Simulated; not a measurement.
# Nb (sc type): how the settings move a single-point run

How sensitive is a single-point run of Nb (sc type) to its settings? A reference run comes first, then two runs with altered input.

Method: reference: DFT, PBE, norm-conserving pseudopotentials, the program's default files, scalar-relativistic.

1 further run of the same task is left out (set aside as unsound or not needed).

### 1 Starting point

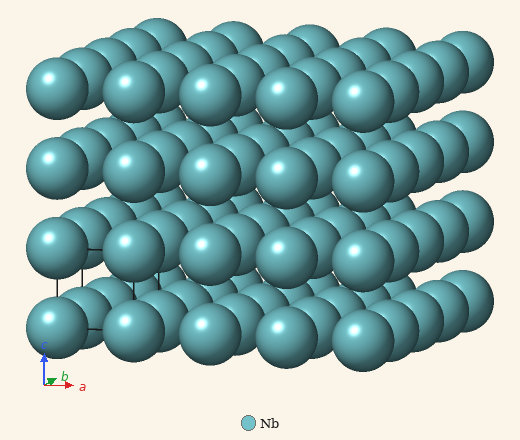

The starting structure, seen slightly off an axis (niobium teal). 4×4×3 cells are drawn. Atoms on the faces are drawn again on the opposite ones.

Coordinates:

```
Nb
1.0
     2.16040    0.00000    0.00000
     0.00000    2.16040    0.00000
     0.00000    0.00000    2.16040
Nb
1
Direct
  0.00000 0.00000 0.00000
```

### 2 Reference

File input.yaml:

```yaml
crystal:
  lattice:
    - [2.16040133, 0.0, 0.0]
    - [0.0, 2.16040133, 0.0]
    - [0.0, 0.0, 2.16040133]
  atoms:
    - { symbol: Nb, position: [0.0, 0.0, 0.0] }
kpoints:
  mp_grid: { grid: [16, 16, 16] }
scf:
  occupations: { method: fermi_dirac, width: 0.1 }
hamiltonian:
  xc: pbe
  pseudopotentials: { kind: nc }
output:
  forces: true
  stress: true
  eigenvalues: true
```

Started as:

```sh
> dft run input.yaml --threads 1 --pin off --max-ram 2048MiB --backend cpu --events-out ev --progress --plain --runs-dir out
```

Excerpt of the output:

```text
[...]
Basis set: ecut = 1115.666836 eV, 847 PW (Γ), exchange–correlation on 48×48×48 points (8 copies of the dense FFT grid, shifted against one another)
[...]
k-points: 165 of 4096
[...]
SCF iter   1: F=—  HF=-1799.139924 eV  |F-HF|=—  |Δ(HF+E_count)|=         —  Δρ=5.59e-2  dr2=1.44e-1  ethr=3.10e-3  ⟨swp⟩=6.0  Hψ=13948  notcnv=0
preconditioner: auto → none  [metal: Δε(μ)=0.047 eV  Ē_g=27.845 eV  σ=0.100 eV  W_gap=0.12  n_scr=0 (ndim 8)  ℏωp=38.8 eV  f_vac=0.000  D(μ)=0.72/eV (n_scr^D=6)]
SCF iter   2: F=—  HF=-1799.094841 eV  |F-HF|=—  |Δ(HF+E_count)|=   4.51e-2  Δρ=2.39e-2  dr2=1.53e-2  ethr=1.11e-3  ⟨swp⟩=2.9  Hψ=4477  notcnv=0  defer=15
[...]
SCF iter   5: F=—  HF=-1799.093291 eV  |F-HF|=—  |Δ(HF+E_count)|=   1.06e-5  Δρ=6.46e-5  dr2=3.12e-7  ethr=7.69e-10  ⟨swp⟩=9.8  Hψ=12202  notcnv=0
SCF iter   6: F=-1799.093291 eV  HF=-1799.093291 eV  |F-HF|=5.72e-9  |Δ(HF+E_count)|=   1.15e-7  Δρ=2.17e-5  dr2=1.43e-8  ethr=7.69e-10  ⟨swp⟩=5.2  Hψ=6408  notcnv=0
[...]
SCF converged after 6 iterations
Free energy (F): -1799.093291 eV
[...]
E sigma→0 (E₀):  -1799.081558 eV
[...]
Fermi energy:    34.304234 eV
[...]
  P = ⅓ Tr σ = 352.4837 GPa (3524.837 kbar)
[...]
```

Wall time 3.7 s (1 thread of Arm Neoverse V1, shared host); peak memory 0.26 GiB.

### 3 A run with other settings

input.yaml: that of step 2 with these lines changed.

```diff
@@ -11,2 +11,3 @@
   occupations: { method: fermi_dirac, width: 0.1 }
+  convergence: { dr2_threshold: 0.0001 }
 hamiltonian:
@@ -18 +19,2 @@
   eigenvalues: true
+accuracy: medium
```

Started as:

```sh
> dft run input.yaml --threads 1 --pin off --max-ram 2048MiB --backend cpu --events-out ev --progress --plain --runs-dir out
```

Log:

```text
Warning: scf.convergence.dr2_threshold = 1e-4 eV is looser than this run's default, which is 1e-7 eV or tighter. The error in the forces grows as the threshold's square root, so leave the key out unless less accurate forces are enough
Warning: output.stress: scf.convergence.dr2_threshold = 1e-4 eV is looser than the 1e-10 eV advised for a printed stress (1e-10 eV for each atom of the cell: 1). What an SCF threshold leaves in a stress goes as its square root, and in the free energy as the threshold itself, and one threshold admits the most on a small cell: of the crystals measured, under no hybrid functional and no lock of the moments, on runs that ended without the residual-converged pass, on stresses that held no estimate of that error, the worst erred by over 100 MPa in a component at 1e-7 eV an atom and by under 5 at 1e-10. Set scf.convergence.dr2_threshold to 1e-10 eV or tighter. The threshold is an SCF's pass mark: one that does not reach it within its budget of iterations ends unconverged, or closes short of it on a stop that the run arms, and scf.convergence.dr2_threshold's page says what that costs each kind of run
Engine: dft
Pseudopotentials: kind: nc
Pseudopotential: Nb, nc, valence charge 13, recommended cutoff 1115.666836 eV (normal), Nb.nc.paw
Functional definition: PBE
  parameter kappa = 0.804
  parameter beta = 0.06672455060314922
  exchange = pbe_x(kappa = kappa, mu = beta*pi^2/3)
  correlation = pbe_c(beta = beta)
Crystal: 1 atoms, lattice volume = 10.083 Å³
Basis set: ecut = 1115.666836 eV, 847 PW (Γ), exchange–correlation on 48×48×48 points (8 copies of the dense FFT grid, shifted against one another)
Bands: 11, of which v1, the nominal top of the filled ones, is band 7 counted from 1 (6 counted from 0)
Symmetry: 48 space group operations
Space group: Pm-3m (ITA 221), of the structure as read, at distance tolerance 2.2e-5 Å
k-points: 165 of 4096
Non-local potential: Nb, projectors of the file, l = 0: 2, l = 1: 2, l = 2: 2, l = 3: 1
Initial density: superposition of atomic densities (chi_scale 0.1, normalization cell)
Initial wavefunctions: pseudopotential atomic-orbital guess
Functional: x = pbe(κ = 0.804, μ = 0.2195149727645171), c = pbe(β = 0.06672455060314922)
SCF iter   1: F=—  HF=-1799.139924 eV  |F-HF|=—  |Δ(HF+E_count)|=         —  Δρ=5.59e-2  dr2=1.44e-1  ethr=3.10e-3  ⟨swp⟩=6.0  Hψ=13948  notcnv=0
preconditioner: auto → none  [metal: Δε(μ)=0.047 eV  Ē_g=27.845 eV  σ=0.100 eV  W_gap=0.12  n_scr=0 (ndim 8)  ℏωp=38.8 eV  f_vac=0.000  D(μ)=0.72/eV (n_scr^D=6)]
SCF iter   2: F=—  HF=-1799.094841 eV  |F-HF|=—  |Δ(HF+E_count)|=   4.51e-2  Δρ=2.39e-2  dr2=1.53e-2  ethr=1.11e-3  ⟨swp⟩=2.9  Hψ=4477  notcnv=0  defer=15
SCF iter   3: F=—  HF=-1799.093235 eV  |F-HF|=—  |Δ(HF+E_count)|=   1.61e-3  Δρ=5.88e-3  dr2=7.70e-4  ethr=1.18e-4  ⟨swp⟩=1.4  Hψ=2163  notcnv=0  defer=15
SCF iter   4: F=-1799.093290 eV  HF=-1799.093291 eV  |F-HF|=1.26e-7  |Δ(HF+E_count)|=   5.54e-5  Δρ=2.95e-4  dr2=2.78e-6  ethr=7.69e-7  ⟨swp⟩=7.4  Hψ=11901  notcnv=0
SCF 1 converged in 4 iterations: F = -1799.093290 eV  dr2 = 2.78e-6
SCF converged after 4 iterations
Free energy (F): -1799.093290 eV
Harris-Foulkes:  -1799.093291 eV  (|F-HF|=1.26e-7)
Internal energy: -1799.069826 eV  (E = F + TS)
E sigma→0 (E₀):  -1799.081558 eV
Entropy (-TS):   -0.023464 eV (-23.464 meV/atom)
Fermi energy:    34.304942 eV
--- Per-component energies (eV) ---
  E_band       = 127.904050
  E_kinetic    = 544.267877
  E_local      = -619.034719  (includes V_loc(G=0)·N_el)
  E_nonlocal   = 211.992897
  E_hartree    = 135.368297
  E_xc         = -473.656192
  E_vxc        = -280.072242  (∫ρ·V_xc dr)
  E_ewald      = -1598.007985
  E_smearing   = -0.023464  (= −TS)
  E_closure    = -0.000000  (closes the sum)
  Σ components = -1799.093290   (vs F -1799.093290, Δ=0.00e0)
--- Forces (eV/Å), atoms counted from 1 ---
  atom   1  Nb     0.00000000     0.00000000     0.00000000
  max |Σ_I F_I| component: 2.67e-32 eV/Å
--- Stress (GPa, compression-positive) ---
      352.490596       0.000000       0.000000
        0.000000     352.490596       0.000000
        0.000000       0.000000     352.490596
  P = ⅓ Tr σ = 352.4906 GPa (3524.906 kbar)
--- Band table (eV; the first three rows and the last of 165) ---
  k-point 0: bands = ["-22.9362", "5.9016", "5.9016", "5.9016", "26.9811", "26.9811", "28.5243", "44.7692", "44.7692", "44.7692", "55.9591"]
  k-point 1: bands = ["-22.8815", "5.5070", "5.9343", "5.9343", "27.0457", "27.3832", "28.8119", "44.1909", "44.1909", "44.8053", "55.1402"]
  k-point 2: bands = ["-22.7225", "4.4620", "6.0282", "6.0282", "27.2342", "28.1178", "29.9837", "42.8034", "42.8034", "44.9095", "53.3159"]
  k-point 164: bands = ["-18.0301", "0.8981", "0.8981", "0.8981", "26.6824", "26.6824", "26.6824", "39.0558", "51.1481", "51.1481", "61.2497"]
```

Wall time 3.4 s (1 thread of Arm Neoverse V1, shared host); peak memory 0.26 GiB.

### 4 Checking the result

The run converged and reported no error, with warnings (force scf threshold loose, stress scf threshold loose). Its log warns: «scf.convergence.dr2_threshold = 1e-4 eV is looser than this run's default, which is 1e-7 eV or tighter. The error in the forces grows as the threshold's square root ...»

The suspect setting: scf.convergence.dr2_threshold is 0.0001. The tolerance lets an unconverged density pass as converged.

The way back: delete scf.convergence.dr2_threshold (the default then holds).

With the changed convergence setting the energy agrees within 0.5 meV/atom. Cost: 4 SCF cycles against 6.

### 5 Changed: mp_grid.grid [5, 5, 5], preconditioner kerker_dos

input.yaml: that of step 2 with these lines changed.

```diff
@@ -8,5 +8,6 @@
 kpoints:
-  mp_grid: { grid: [16, 16, 16] }
+  mp_grid: { grid: [5, 5, 5] }
 scf:
   occupations: { method: fermi_dirac, width: 0.1 }
+  mixing: { preconditioner: kerker_dos }
 hamiltonian:
```

Started as:

```sh
> dft run input.yaml --threads 1 --pin off --max-ram 2048MiB --backend cpu --events-out ev --progress --plain --runs-dir out
```

Log:

```text
Engine: dft
Pseudopotentials: kind: nc
Pseudopotential: Nb, nc, valence charge 13, recommended cutoff 1115.666836 eV (normal), Nb.nc.paw
Functional definition: PBE
  parameter kappa = 0.804
  parameter beta = 0.06672455060314922
  exchange = pbe_x(kappa = kappa, mu = beta*pi^2/3)
  correlation = pbe_c(beta = beta)
Crystal: 1 atoms, lattice volume = 10.083 Å³
Basis set: ecut = 1115.666836 eV, 847 PW (Γ), exchange–correlation on 48×48×48 points (8 copies of the dense FFT grid, shifted against one another)
Bands: 11, of which v1, the nominal top of the filled ones, is band 7 counted from 1 (6 counted from 0)
Symmetry: 48 space group operations
Space group: Pm-3m (ITA 221), of the structure as read, at distance tolerance 2.2e-5 Å
k-points: 10 of 125
Non-local potential: Nb, projectors of the file, l = 0: 2, l = 1: 2, l = 2: 2, l = 3: 1
Initial density: superposition of atomic densities (chi_scale 0.1, normalization cell)
Initial wavefunctions: pseudopotential atomic-orbital guess
Functional: x = pbe(κ = 0.804, μ = 0.2195149727645171), c = pbe(β = 0.06672455060314922)
SCF iter   1: F=—  HF=-1799.282882 eV  |F-HF|=—  |Δ(HF+E_count)|=         —  Δρ=4.88e-2  dr2=1.43e-1  ethr=3.10e-3  ⟨swp⟩=6.2  Hψ=830  notcnv=0
SCF iter   2: F=—  HF=-1799.244477 eV  |F-HF|=—  |Δ(HF+E_count)|=   3.84e-2  Δρ=2.77e-2  dr2=4.58e-2  ethr=1.10e-3  ⟨swp⟩=2.2  Hψ=231  notcnv=0  defer=1
SCF iter   3: F=—  HF=-1799.227594 eV  |F-HF|=—  |Δ(HF+E_count)|=   1.69e-2  Δρ=2.65e-3  dr2=2.13e-4  ethr=3.53e-4  ⟨swp⟩=2.2  Hψ=204  notcnv=0  defer=1
SCF iter   4: F=—  HF=-1799.227592 eV  |F-HF|=—  |Δ(HF+E_count)|=   2.17e-6  Δρ=2.61e-4  dr2=3.59e-6  ethr=1.64e-6  ⟨swp⟩=2.2  Hψ=147  notcnv=0  defer=1
SCF iter   5: F=—  HF=-1799.227584 eV  |F-HF|=—  |Δ(HF+E_count)|=   7.85e-6  Δρ=6.93e-5  dr2=2.20e-7  ethr=2.76e-8  ⟨swp⟩=2.5  Hψ=152  notcnv=0  defer=1
SCF iter   6: F=-1799.227584 eV  HF=-1799.227584 eV  |F-HF|=5.86e-10  |Δ(HF+E_count)|=   5.76e-9  Δρ=7.59e-6  dr2=1.71e-9  ethr=7.69e-10  ⟨swp⟩=7.4  Hψ=595  notcnv=0
SCF 1 converged in 6 iterations: F = -1799.227584 eV  dr2 = 1.71e-9
SCF converged after 6 iterations
Free energy (F): -1799.227584 eV
Harris-Foulkes:  -1799.227584 eV  (|F-HF|=5.86e-10)
Internal energy: -1799.211620 eV  (E = F + TS)
E sigma→0 (E₀):  -1799.219602 eV
Entropy (-TS):   -0.015964 eV (-15.964 meV/atom)
Fermi energy:    34.653713 eV
--- Per-component energies (eV) ---
  E_band       = 127.241648
  E_kinetic    = 543.925729
  E_local      = -617.745033  (includes V_loc(G=0)·N_el)
  E_nonlocal   = 211.303100
  E_hartree    = 134.854871
  E_xc         = -473.542301
  E_vxc        = -279.952156  (∫ρ·V_xc dr)
  E_ewald      = -1598.007985
  E_smearing   = -0.015964  (= −TS)
  E_closure    = -0.000000  (closes the sum)
  Σ components = -1799.227584   (vs F -1799.227584, Δ=0.00e0)
--- Forces (eV/Å), atoms counted from 1 ---
  atom   1  Nb     0.00000000     0.00000000     0.00000000
  max |Σ_I F_I| component: 6.57e-32 eV/Å
--- Stress (GPa, compression-positive) ---
      333.764868       0.000000       0.000000
        0.000000     333.764868      -0.000000
        0.000000      -0.000000     333.764868
  P = ⅓ Tr σ = 333.7649 GPa (3337.649 kbar)
--- Band table (eV; the first three rows and the last of 10) ---
  k-point 0: bands = ["-22.9924", "5.8473", "5.8473", "5.8473", "26.9399", "26.9399", "28.5388", "44.7313", "44.7313", "44.7313", "55.9611"]
  k-point 1: bands = ["-22.4745", "2.7132", "6.1495", "6.1495", "27.5556", "28.8970", "32.5230", "40.7816", "40.7816", "45.0670", "50.9905"]
  k-point 2: bands = ["-21.5071", "-1.2472", "6.6726", "6.6726", "28.7450", "31.5189", "36.7791", "36.7791", "37.1954", "45.6576", "48.8701"]
  k-point 9: bands = ["-18.6275", "1.1354", "1.1354", "1.1547", "26.9411", "27.8823", "27.8823", "42.1495", "46.8945", "46.8945", "56.5157"]
```

Wall time 0.36 s (1 thread of Arm Neoverse V1, shared host); peak memory 0.19 GiB.

Changing the k-point mesh and mixing moves the energy by -134.3 meV/atom, and the pressure goes from 352.5 to 333.8 GPa. Sampling errors of the energy have no fixed sign. Of the settings changed, the mesh is the one that moves energies this far. Cost: 0.36 s against 3.7 s. The variant is not converged in its settings.

### 6 Comparison

| run | ending | energy change | pressure (GPa) | gap (eV) | force (eV/Å) | cycles | time |
| --- | --- | --- | --- | --- | --- | --- | --- |
| reference | converged | 0 | 352.5 | 0.00 | 0.00 | 6 | 3.7 s |
| 1: dr2_threshold 0.0001, accuracy medium | converged | 0.0 meV/atom | 352.5 | 0.00 | 0.00 | 4 | 3.4 s |
| 2: mp_grid.grid [5, 5, 5], preconditioner kerker_dos | converged | -134.3 meV/atom | 333.8 | 0.00 | 0.00 | 6 | 0.36 s |

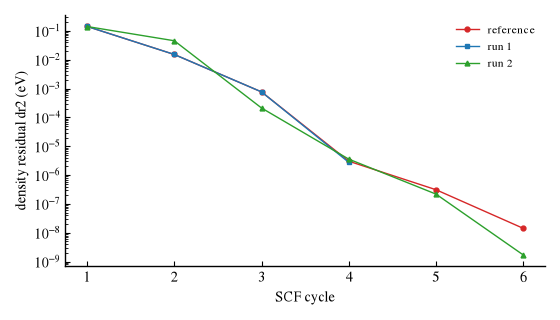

Residual by cycle in the longest SCF loop of each run; runs are numbered as in the table.

Of the converged runs whose energies compare with the reference's, «mp_grid.grid [5, 5, 5], preconditioner kerker_dos» moves the energy most (-134.3 meV/atom) and «dr2_threshold 0.0001, accuracy medium» least (0.0 meV/atom). Of the variants the dearest is «dr2_threshold 0.0001, accuracy medium» (3.4 s), the cheapest «mp_grid.grid [5, 5, 5], preconditioner kerker_dos» (0.36 s), on a shared host. The structure is not at rest: the sound run finds 352 GPa, so these are no properties of the relaxed crystal. 
